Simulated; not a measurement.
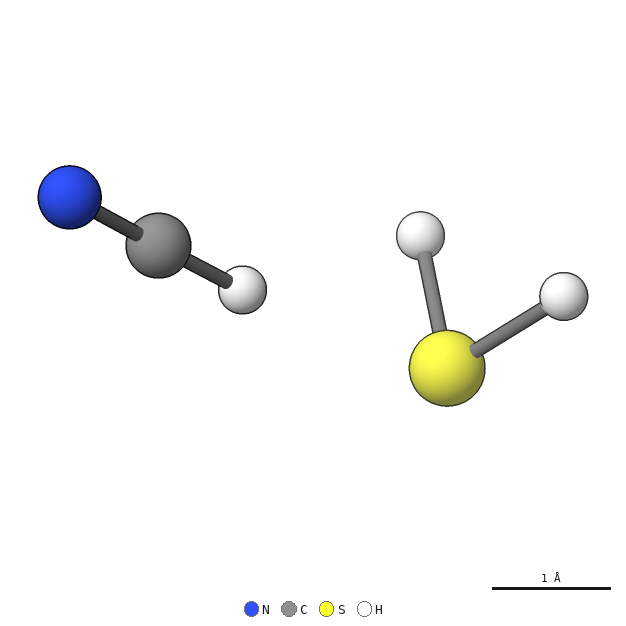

A ball-and-stick model of a molecule.

Computed geometry: PBE-D4/def2-SVP optimisation. No frequency run is at hand to confirm it as a minimum.

Describe the molecule.

Formula CH₃NS. Judged by distances it falls into 2 fragments: CHN, H2S. Coordination: 1 C linear; 1 S bent.

Cost: the calculation behind this (6 atoms in its input) needed 27 s of wall time on 2 threads of Arm Neoverse V1. The host was shared, and the program was a development build.
